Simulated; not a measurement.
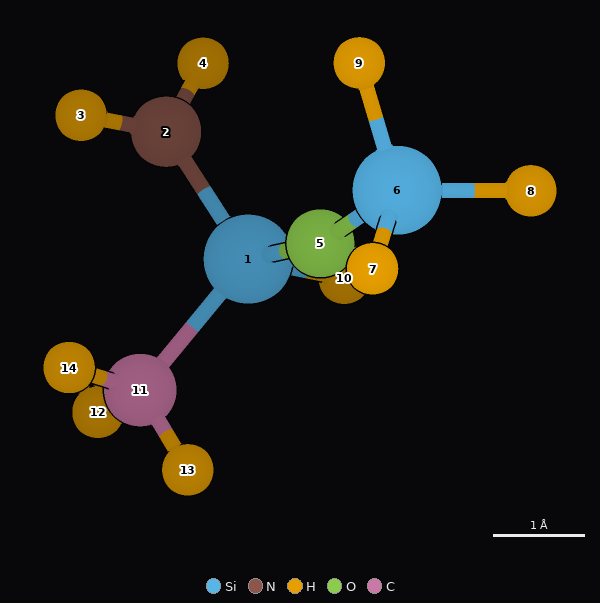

The structure as given in the input (ball-and-stick view, seen at a tilt; atoms are numbered from 1 in the order of the input). Bond lengths as drawn: C–H 1.09 Å, C–Si 1.89 Å, H–N 1.01 Å, H–Si 1.50 to 1.51 Å, N–Si 1.75 Å and O–Si 1.68 to 1.69 Å.

Molecular dynamics, with input and output: CH₉NOSi₂ (part 1 of 2)

The run: molecular dynamics of CH₉NOSi₂. Method and program: RKS r2SCANh/6-31G.

It belongs to a series of runs on one base structure; here: dynamics from the start. Figures and captions count atoms from 1; the log counts them from 0 in places.

### Input
```yaml
crystal:
  periodic: [false, false, false]
  atoms:
    - { symbol: Si, position_ang: [-0.045151, -0.255317, 0.045313] }
    - { symbol: "N", position_ang: [-0.015509, -0.174762, 1.794011] }
    - { symbol: H, position_ang: [-0.281971, -0.949792, 2.379641] }
    - { symbol: H, position_ang: [0.380895, 0.599163, 2.301125] }
    - { symbol: O, position_ang: [1.348081, -0.920972, -0.651111] }
    - { symbol: Si, position_ang: [2.928923, -1.374009, -1.009393] }
    - { symbol: H, position_ang: [2.919305, -2.613289, -1.857605] }
    - { symbol: H, position_ang: [3.632685, -0.279843, -1.765265] }
    - { symbol: H, position_ang: [3.705305, -1.658403, 0.248854] }
    - { symbol: H, position_ang: [-0.131572, 1.162784, -0.440505] }
    - { symbol: C, position_ang: [-1.492478, -1.344384, -0.485193] }
    - { symbol: H, position_ang: [-2.442754, -0.907484, -0.166782] }
    - { symbol: H, position_ang: [-1.50366, -1.465517, -1.571384] }
    - { symbol: H, position_ang: [-1.4013, -2.340474, -0.039807] }
basis:
  gaussian: { orbitals: "6-31G" }
hamiltonian:
  xc: r2scanh
md:
  timestep: 0.25
  n_steps: 99
  ensemble: nvt_langevin
  temperature: 400.0
  initial_velocities: maxwell_boltzmann
  seed: 620221
  friction: 0.05
```

Hardware: 1 thread of Arm Neoverse V1, 24 GiB of memory available, shared host.

Launched with:
```bash
dft run input.yaml --threads 1 --pin off --max-ram 2048MiB --backend cpu --events-out ev --progress --plain --runs-dir out
```

### What the program printed
```
Engine: dft, aarch64-unknown-linux-gnu
Functional definition: r2SCANh
  parameter a = 0.1
  parameter k0 = 0.174
  parameter k1 = 0.065
  parameter a1 = 4.9479
  exchange = (1 - a)*r2scan_x(k0 = k0, k1 = k1, a1 = a1) + a*exact_x
  correlation = r2scan_c
969 factors; integrals over basis functions are off by at most 1.7e-4 eV
mean field evaluation 1: about -20458.1769 eV, gradient 7.8e1 eV
mean field evaluation 2: about -20438.4080 eV, gradient 1.2e2 eV
mean field evaluation 4: about -20469.9662 eV, gradient 6.8e0 eV
mean field evaluation 8: about -20470.0818 eV, gradient 4.3e-1 eV
mean field evaluation 16: about -20470.0823 eV, gradient 3.3e-5 eV
mean field -20470.08234697 eV, -752.2616511308 hartree, gradient 3.3e-5 eV, S^2 0.000000; 0 other end points of the search recorded, 0 dependent functions left out
the calculation of the forces begins
reference -20470.08235721 eV, -752.2616515072 hartree; 29, 29 occupied and 42, 42 virtual orbitals, 969 factors
md step     0: t =     0.00 fs  T =   371.4 K  F+E_penalty+E_count = -20470.08234697 eV  E_kin = 0.672152 eV  (25 SCF iters)
these checks for a lower state are left out or cut short: starts, cluster_reference, orbital_swaps, neighbouring_geometries, increment
969 factors; integrals over basis functions are off by at most 1.7e-4 eV
mean field -20470.07715610 eV, -752.2614603699 hartree, gradient 7.9e-6 eV, S^2 0.000000; 0 other end points of the search recorded, 0 dependent functions left out
the calculation of the forces begins
reference -20470.07716634 eV, -752.2614607465 hartree; 29, 29 occupied and 42, 42 virtual orbitals, 969 factors
md step     1: t =     0.25 fs  T =   378.1 K  F+E_penalty+E_count = -20470.07715610 eV  E_kin = 0.684248 eV  (25 SCF iters)
[... from here on the SCF iterations and repeated set-up lines of each step are left out, up to the last step ...]
md step     2: t =     0.50 fs  T =   368.6 K  F+E_penalty+E_count = -20470.06209727 eV  E_kin = 0.667108 eV  (23 SCF iters)
md step     3: t =     0.75 fs  T =   335.6 K  F+E_penalty+E_count = -20470.03843480 eV  E_kin = 0.607372 eV  (24 SCF iters)
md step     4: t =     1.00 fs  T =   307.5 K  F+E_penalty+E_count = -20470.00887830 eV  E_kin = 0.556439 eV  (24 SCF iters)
md step     5: t =     1.25 fs  T =   281.5 K  F+E_penalty+E_count = -20469.97475111 eV  E_kin = 0.509434 eV  (23 SCF iters)
md step     6: t =     1.50 fs  T =   255.8 K  F+E_penalty+E_count = -20469.93632581 eV  E_kin = 0.462835 eV  (23 SCF iters)
md step     7: t =     1.75 fs  T =   221.7 K  F+E_penalty+E_count = -20469.89753897 eV  E_kin = 0.401198 eV  (23 SCF iters)
md step     8: t =     2.00 fs  T =   228.7 K  F+E_penalty+E_count = -20469.86055971 eV  E_kin = 0.413943 eV  (23 SCF iters)
md step     9: t =     2.25 fs  T =   198.5 K  F+E_penalty+E_count = -20469.82737694 eV  E_kin = 0.359171 eV  (23 SCF iters)
md step    10: t =     2.50 fs  T =   183.7 K  F+E_penalty+E_count = -20469.80175437 eV  E_kin = 0.332497 eV  (22 SCF iters)
md step    11: t =     2.75 fs  T =   205.4 K  F+E_penalty+E_count = -20469.78215105 eV  E_kin = 0.371718 eV  (22 SCF iters)
md step    12: t =     3.00 fs  T =   200.1 K  F+E_penalty+E_count = -20469.76922709 eV  E_kin = 0.362067 eV  (22 SCF iters)
md step    13: t =     3.25 fs  T =   200.4 K  F+E_penalty+E_count = -20469.76419351 eV  E_kin = 0.362611 eV  (23 SCF iters)
md step    14: t =     3.50 fs  T =   198.5 K  F+E_penalty+E_count = -20469.76649128 eV  E_kin = 0.359217 eV  (23 SCF iters)
md step    15: t =     3.75 fs  T =   220.9 K  F+E_penalty+E_count = -20469.77410314 eV  E_kin = 0.399685 eV  (23 SCF iters)
md step    16: t =     4.00 fs  T =   218.5 K  F+E_penalty+E_count = -20469.78427696 eV  E_kin = 0.395347 eV  (23 SCF iters)
md step    17: t =     4.25 fs  T =   238.7 K  F+E_penalty+E_count = -20469.79360663 eV  E_kin = 0.431949 eV  (23 SCF iters)
md step    18: t =     4.50 fs  T =   239.1 K  F+E_penalty+E_count = -20469.79915219 eV  E_kin = 0.432640 eV  (24 SCF iters)
md step    19: t =     4.75 fs  T =   243.5 K  F+E_penalty+E_count = -20469.80207890 eV  E_kin = 0.440697 eV  (24 SCF iters)
md step    20: t =     5.00 fs  T =   244.7 K  F+E_penalty+E_count = -20469.80330710 eV  E_kin = 0.442894 eV  (24 SCF iters)
md step    21: t =     5.25 fs  T =   258.4 K  F+E_penalty+E_count = -20469.80131540 eV  E_kin = 0.467659 eV  (27 SCF iters)
md step    22: t =     5.50 fs  T =   265.7 K  F+E_penalty+E_count = -20469.79452066 eV  E_kin = 0.480792 eV  (24 SCF iters)
md step    23: t =     5.75 fs  T =   264.7 K  F+E_penalty+E_count = -20469.78365900 eV  E_kin = 0.478968 eV  (24 SCF iters)
md step    24: t =     6.00 fs  T =   296.1 K  F+E_penalty+E_count = -20469.76795715 eV  E_kin = 0.535815 eV  (24 SCF iters)
md step    25: t =     6.25 fs  T =   275.9 K  F+E_penalty+E_count = -20469.74860758 eV  E_kin = 0.499197 eV  (24 SCF iters)
md step    26: t =     6.50 fs  T =   246.6 K  F+E_penalty+E_count = -20469.73289313 eV  E_kin = 0.446234 eV  (23 SCF iters)
md step    27: t =     6.75 fs  T =   233.8 K  F+E_penalty+E_count = -20469.72484433 eV  E_kin = 0.423033 eV  (23 SCF iters)
md step    28: t =     7.00 fs  T =   217.5 K  F+E_penalty+E_count = -20469.72278460 eV  E_kin = 0.393585 eV  (23 SCF iters)
md step    29: t =     7.25 fs  T =   225.9 K  F+E_penalty+E_count = -20469.72393331 eV  E_kin = 0.408863 eV  (23 SCF iters)
md step    30: t =     7.50 fs  T =   233.9 K  F+E_penalty+E_count = -20469.72799929 eV  E_kin = 0.423272 eV  (23 SCF iters)
md step    31: t =     7.75 fs  T =   277.3 K  F+E_penalty+E_count = -20469.73617551 eV  E_kin = 0.501828 eV  (23 SCF iters)
md step    32: t =     8.00 fs  T =   277.9 K  F+E_penalty+E_count = -20469.74618079 eV  E_kin = 0.502977 eV  (23 SCF iters)
md step    33: t =     8.25 fs  T =   286.8 K  F+E_penalty+E_count = -20469.75530031 eV  E_kin = 0.518937 eV  (23 SCF iters)
md step    34: t =     8.50 fs  T =   295.1 K  F+E_penalty+E_count = -20469.76278658 eV  E_kin = 0.533957 eV  (23 SCF iters)
md step    35: t =     8.75 fs  T =   288.7 K  F+E_penalty+E_count = -20469.76837963 eV  E_kin = 0.522455 eV  (23 SCF iters)
md step    36: t =     9.00 fs  T =   279.1 K  F+E_penalty+E_count = -20469.77123163 eV  E_kin = 0.505138 eV  (23 SCF iters)
md step    37: t =     9.25 fs  T =   302.6 K  F+E_penalty+E_count = -20469.77099566 eV  E_kin = 0.547567 eV  (23 SCF iters)
md step    38: t =     9.50 fs  T =   306.4 K  F+E_penalty+E_count = -20469.76833733 eV  E_kin = 0.554562 eV  (23 SCF iters)
md step    39: t =     9.75 fs  T =   295.6 K  F+E_penalty+E_count = -20469.76433672 eV  E_kin = 0.534993 eV  (23 SCF iters)
md step    40: t =    10.00 fs  T =   283.3 K  F+E_penalty+E_count = -20469.75786539 eV  E_kin = 0.512672 eV  (22 SCF iters)
md step    41: t =    10.25 fs  T =   276.9 K  F+E_penalty+E_count = -20469.74613685 eV  E_kin = 0.501139 eV  (24 SCF iters)
md step    42: t =    10.50 fs  T =   256.2 K  F+E_penalty+E_count = -20469.73042308 eV  E_kin = 0.463593 eV  (23 SCF iters)
md step    43: t =    10.75 fs  T =   274.7 K  F+E_penalty+E_count = -20469.71452245 eV  E_kin = 0.497106 eV  (23 SCF iters)
md step    44: t =    11.00 fs  T =   261.8 K  F+E_penalty+E_count = -20469.69989845 eV  E_kin = 0.473717 eV  (23 SCF iters)
md step    45: t =    11.25 fs  T =   248.9 K  F+E_penalty+E_count = -20469.68870738 eV  E_kin = 0.450431 eV  (26 SCF iters)
md step    46: t =    11.50 fs  T =   264.1 K  F+E_penalty+E_count = -20469.67955969 eV  E_kin = 0.477939 eV  (23 SCF iters)
md step    47: t =    11.75 fs  T =   284.1 K  F+E_penalty+E_count = -20469.66980070 eV  E_kin = 0.514122 eV  (23 SCF iters)
md step    48: t =    12.00 fs  T =   289.2 K  F+E_penalty+E_count = -20469.65997978 eV  E_kin = 0.523267 eV  (24 SCF iters)
md step    49: t =    12.25 fs  T =   278.5 K  F+E_penalty+E_count = -20469.64962948 eV  E_kin = 0.504046 eV  (23 SCF iters)
md step    50: t =    12.50 fs  T =   267.8 K  F+E_penalty+E_count = -20469.63869929 eV  E_kin = 0.484691 eV  (23 SCF iters)
md step    51: t =    12.75 fs  T =   249.9 K  F+E_penalty+E_count = -20469.62939223 eV  E_kin = 0.452219 eV  (23 SCF iters)
md step    52: t =    13.00 fs  T =   251.8 K  F+E_penalty+E_count = -20469.62505520 eV  E_kin = 0.455714 eV  (23 SCF iters)
md step    53: t =    13.25 fs  T =   268.1 K  F+E_penalty+E_count = -20469.62695583 eV  E_kin = 0.485250 eV  (24 SCF iters)
md step    54: t =    13.50 fs  T =   281.1 K  F+E_penalty+E_count = -20469.63232777 eV  E_kin = 0.508619 eV  (24 SCF iters)
md step    55: t =    13.75 fs  T =   296.7 K  F+E_penalty+E_count = -20469.63909005 eV  E_kin = 0.536839 eV  (24 SCF iters)
md step    56: t =    14.00 fs  T =   298.9 K  F+E_penalty+E_count = -20469.64693908 eV  E_kin = 0.540960 eV  (24 SCF iters)
md step    57: t =    14.25 fs  T =   331.2 K  F+E_penalty+E_count = -20469.65752496 eV  E_kin = 0.599430 eV  (24 SCF iters)
md step    58: t =    14.50 fs  T =   338.5 K  F+E_penalty+E_count = -20469.66922933 eV  E_kin = 0.612624 eV  (24 SCF iters)
md step    59: t =    14.75 fs  T =   341.2 K  F+E_penalty+E_count = -20469.68067201 eV  E_kin = 0.617461 eV  (24 SCF iters)
md step    60: t =    15.00 fs  T =   323.0 K  F+E_penalty+E_count = -20469.68961065 eV  E_kin = 0.584582 eV  (24 SCF iters)
md step    61: t =    15.25 fs  T =   328.5 K  F+E_penalty+E_count = -20469.69238638 eV  E_kin = 0.594494 eV  (24 SCF iters)
md step    62: t =    15.50 fs  T =   329.1 K  F+E_penalty+E_count = -20469.69109931 eV  E_kin = 0.595588 eV  (24 SCF iters)
md step    63: t =    15.75 fs  T =   295.8 K  F+E_penalty+E_count = -20469.68769982 eV  E_kin = 0.535268 eV  (24 SCF iters)
md step    64: t =    16.00 fs  T =   319.3 K  F+E_penalty+E_count = -20469.68154755 eV  E_kin = 0.577866 eV  (24 SCF iters)
md step    65: t =    16.25 fs  T =   307.0 K  F+E_penalty+E_count = -20469.67238777 eV  E_kin = 0.555517 eV  (23 SCF iters)
md step    66: t =    16.50 fs  T =   290.6 K  F+E_penalty+E_count = -20469.66131152 eV  E_kin = 0.525968 eV  (23 SCF iters)
md step    67: t =    16.75 fs  T =   289.0 K  F+E_penalty+E_count = -20469.64842471 eV  E_kin = 0.522984 eV  (23 SCF iters)
md step    68: t =    17.00 fs  T =   274.7 K  F+E_penalty+E_count = -20469.63617580 eV  E_kin = 0.497091 eV  (26 SCF iters)
md step    69: t =    17.25 fs  T =   275.7 K  F+E_penalty+E_count = -20469.62546764 eV  E_kin = 0.498996 eV  (23 SCF iters)
md step    70: t =    17.50 fs  T =   263.3 K  F+E_penalty+E_count = -20469.61602752 eV  E_kin = 0.476390 eV  (23 SCF iters)
md step    71: t =    17.75 fs  T =   276.1 K  F+E_penalty+E_count = -20469.61006806 eV  E_kin = 0.499557 eV  (23 SCF iters)
md step    72: t =    18.00 fs  T =   258.3 K  F+E_penalty+E_count = -20469.60769483 eV  E_kin = 0.467510 eV  (23 SCF iters)
md step    73: t =    18.25 fs  T =   253.6 K  F+E_penalty+E_count = -20469.60780686 eV  E_kin = 0.458847 eV  (23 SCF iters)
md step    74: t =    18.50 fs  T =   246.9 K  F+E_penalty+E_count = -20469.60884196 eV  E_kin = 0.446737 eV  (22 SCF iters)
md step    75: t =    18.75 fs  T =   247.5 K  F+E_penalty+E_count = -20469.61339267 eV  E_kin = 0.447869 eV  (23 SCF iters)
md step    76: t =    19.00 fs  T =   247.9 K  F+E_penalty+E_count = -20469.62212828 eV  E_kin = 0.448635 eV  (23 SCF iters)
md step    77: t =    19.25 fs  T =   258.4 K  F+E_penalty+E_count = -20469.63388075 eV  E_kin = 0.467572 eV  (23 SCF iters)
md step    78: t =    19.50 fs  T =   272.5 K  F+E_penalty+E_count = -20469.64973129 eV  E_kin = 0.493042 eV  (23 SCF iters)
md step    79: t =    19.75 fs  T =   306.6 K  F+E_penalty+E_count = -20469.66970533 eV  E_kin = 0.554820 eV  (23 SCF iters)
md step    80: t =    20.00 fs  T =   345.3 K  F+E_penalty+E_count = -20469.69074088 eV  E_kin = 0.624841 eV  (24 SCF iters)
md step    81: t =    20.25 fs  T =   348.5 K  F+E_penalty+E_count = -20469.70986431 eV  E_kin = 0.630572 eV  (24 SCF iters)
md step    82: t =    20.50 fs  T =   337.2 K  F+E_penalty+E_count = -20469.72545152 eV  E_kin = 0.610141 eV  (24 SCF iters)
md step    83: t =    20.75 fs  T =   344.0 K  F+E_penalty+E_count = -20469.73543998 eV  E_kin = 0.622541 eV  (23 SCF iters)
md step    84: t =    21.00 fs  T =   351.4 K  F+E_penalty+E_count = -20469.74133581 eV  E_kin = 0.635877 eV  (23 SCF iters)
md step    85: t =    21.25 fs  T =   361.7 K  F+E_penalty+E_count = -20469.74300789 eV  E_kin = 0.654496 eV  (23 SCF iters)
md step    86: t =    21.50 fs  T =   372.7 K  F+E_penalty+E_count = -20469.74277164 eV  E_kin = 0.674458 eV  (23 SCF iters)
md step    87: t =    21.75 fs  T =   374.8 K  F+E_penalty+E_count = -20469.74459278 eV  E_kin = 0.678304 eV  (24 SCF iters)
md step    88: t =    22.00 fs  T =   393.2 K  F+E_penalty+E_count = -20469.74655936 eV  E_kin = 0.711467 eV  (30 SCF iters)
md step    89: t =    22.25 fs  T =   406.8 K  F+E_penalty+E_count = -20469.74625828 eV  E_kin = 0.736188 eV  (30 SCF iters)
md step    90: t =    22.50 fs  T =   405.2 K  F+E_penalty+E_count = -20469.74029046 eV  E_kin = 0.733341 eV  (26 SCF iters)
md step    91: t =    22.75 fs  T =   421.9 K  F+E_penalty+E_count = -20469.72627888 eV  E_kin = 0.763409 eV  (30 SCF iters)
md step    92: t =    23.00 fs  T =   422.7 K  F+E_penalty+E_count = -20469.70254006 eV  E_kin = 0.764947 eV  (30 SCF iters)
md step    93: t =    23.25 fs  T =   411.3 K  F+E_penalty+E_count = -20469.66985846 eV  E_kin = 0.744394 eV  (30 SCF iters)
md step    94: t =    23.50 fs  T =   406.1 K  F+E_penalty+E_count = -20469.63205970 eV  E_kin = 0.734813 eV  (30 SCF iters)
md step    95: t =    23.75 fs  T =   401.1 K  F+E_penalty+E_count = -20469.59236457 eV  E_kin = 0.725848 eV  (30 SCF iters)
md step    96: t =    24.00 fs  T =   376.8 K  F+E_penalty+E_count = -20469.55080197 eV  E_kin = 0.681931 eV  (30 SCF iters)
md step    97: t =    24.25 fs  T =   362.1 K  F+E_penalty+E_count = -20469.51159096 eV  E_kin = 0.655264 eV  (25 SCF iters)
md step    98: t =    24.50 fs  T =   352.7 K  F+E_penalty+E_count = -20469.48221472 eV  E_kin = 0.638329 eV  (24 SCF iters)
these checks for a lower state are left out or cut short: starts, cluster_reference, orbital_swaps, neighbouring_geometries, increment
969 factors; integrals over basis functions are off by at most 1.9e-4 eV
mean field -20469.46425207 eV, -752.2389365623 hartree, gradient 1.4e-5 eV, S^2 0.000000; 0 other end points of the search recorded, 0 dependent functions left out
the calculation of the forces begins
reference -20469.46426253 eV, -752.2389369467 hartree; 29, 29 occupied and 42, 42 virtual orbitals, 969 factors
969 factors; integrals over basis functions are off by at most 1.9e-4 eV
mean field evaluation 704: about -20469.4643 eV, gradient 4.4e-5 eV
mean field -20469.46425207 eV, -752.2389365623 hartree, gradient 1.4e-5 eV, S^2 0.000000; 1 other end points of the search recorded, 0 dependent functions left out
the calculation of the forces begins
reference -20469.46426253 eV, -752.2389369467 hartree; 29, 29 occupied and 42, 42 virtual orbitals, 969 factors
md step    99: t =    24.75 fs  T =   358.2 K  F+E_penalty+E_count = -20469.46425207 eV  E_kin = 0.648181 eV  (26 SCF iters)
```

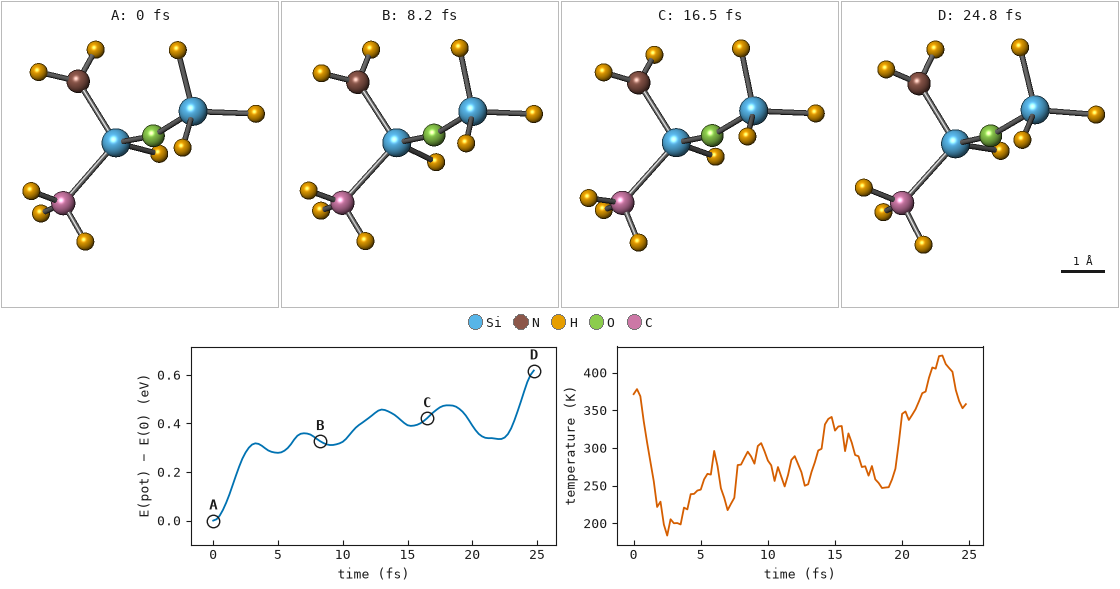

Frames of the molecular dynamics (ball-and-stick, seen at a tilt) above the curves, on which the letters mark them. The trajectory kept here has 100 frames over 24.75 fs. The temperature starts at 371 K, ranges from 184 to 423 K and averages 323 K over the second half. The potential energy ends 0.618 eV above its first value. After an unweighted best fit of the last frame on the first, the root-mean-square displacement is 0.14 Å, and H3 has moved furthest (0.22 Å).

```
Total energy: -20469.46426253 eV, -752.2389369467 hartree
Atom 0 at    -0.088008    -0.236757    -0.004588 Å, force     0.625939     0.425038    -1.331712 eV/Å
Atom 1 at    -0.001426    -0.166677     1.684900 Å, force     1.254722     4.500746     0.164950 eV/Å
Atom 2 at    -0.075529    -0.880686     2.275827 Å, force    -0.804991    -4.131329     2.621067 eV/Å
Atom 3 at     0.439132     0.589628     2.229094 Å, force    -0.436656    -0.227062    -1.021567 eV/Å
Atom 4 at     1.283160    -0.995185    -0.663473 Å, force     1.166096    -0.277933    -0.821586 eV/Å
Atom 5 at     2.927880    -1.399192    -1.055689 Å, force    -1.576987    -0.997973     0.867898 eV/Å
Atom 6 at     3.011375    -2.780238    -1.767321 Å, force    -0.134666     0.789870     0.318187 eV/Å
Atom 7 at     3.599108    -0.386998    -1.866451 Å, force     0.229892     0.573999    -0.513812 eV/Å
Atom 8 at     3.638189    -1.508930     0.264813 Å, force     0.176331    -0.046530    -0.057399 eV/Å
Atom 9 at    -0.081473     1.227839    -0.464034 Å, force    -0.112632    -0.530822     0.033965 eV/Å
Atom 10 at    -1.589463    -1.253464    -0.452548 Å, force    -1.244644    -0.952212    -0.262808 eV/Å
Atom 11 at    -2.500624    -0.679998    -0.139250 Å, force     0.588226    -0.423911    -0.213989 eV/Å
```

Timing: the r2SCANh/6-31G dynamics run behind this (14 atoms in its input) took 14 min of wall time on one thread of Arm Neoverse V1. The machine was shared, and the program was a development build.
